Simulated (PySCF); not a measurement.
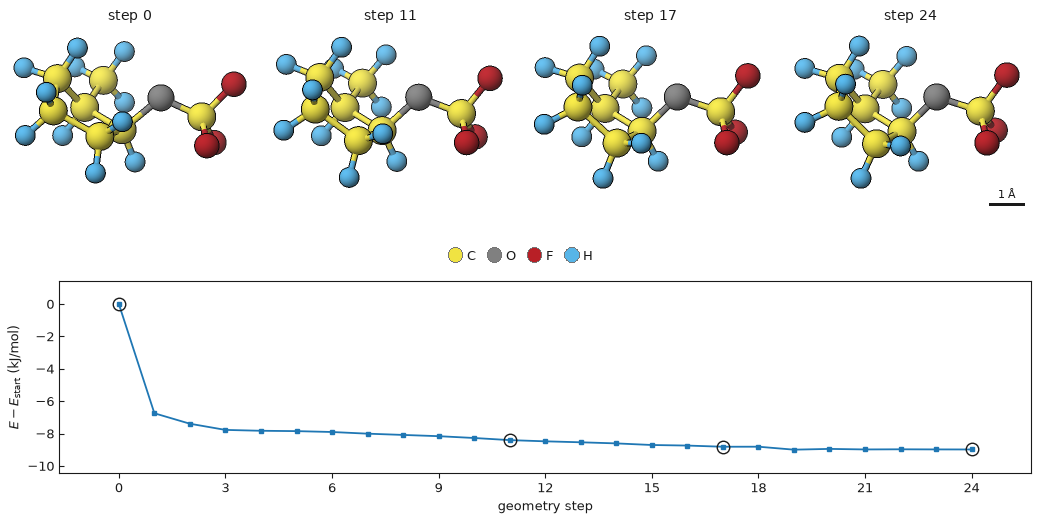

Frames of a relaxation of C$_{7}$H$_{11}$F$_{3}$O, marked on the history of the run. The picture is a ball-and-stick view, seen from a free direction.

The start comes from GFN2-xTB.

Level of theory: PBE0-D3(BJ)/def2-SVP geometry optimisation, gas phase in PySCF 2.14.0, density-fitted response routines. 

Describe the path.

Answer. Over 24 geometry steps the energy falls by 8.98 kJ/mol. An H atom moves most after the best rigid fit: 0.70 Å. Largest moves by element: H 0.70 Å, F 0.42 Å, C 0.26 Å, O 0.19 Å. Some distances before and after: C–O 1.306 → 1.328 Å, C–C 1.538 → 1.523 Å, C–H 1.088 → 1.101 Å, C–O 1.456 → 1.443 Å. Among the angles between lasting bonds that change: C–C–H 111.0° → 113.9°, C–C–H 111.0° → 108.4°, C–C–C 103.0° → 105.2°. Among other motions, torsion angles change about C–C by about 30°, C–C by about 25°, C–C by about 20°. From step 0 to 11: an H atom moves most (0.35 Å), energy −8.40 kJ/mol. From step 11 to 17: an H atom moves most (0.31 Å), energy −0.41 kJ/mol. From step 17 to 24: an H atom moves most (0.10 Å), energy −0.17 kJ/mol.

```csv
step,"E − E(0), kJ/mol"
0,0.00
1,-6.74
2,-7.39
3,-7.77
4,-7.82
5,-7.85
6,-7.90
7,-8.00
8,-8.08
9,-8.16
10,-8.27
11,-8.40
12,-8.48
13,-8.54
14,-8.60
15,-8.70
16,-8.74
17,-8.81
18,-8.81
19,-8.99
20,-8.94
21,-8.98
22,-8.97
23,-8.98
24,-8.98
```

The PBE0-D3(BJ)/def2-SVP geometry optimisation behind this (22 atoms in its input) needed 24 min of wall time on one thread (processor not recorded).
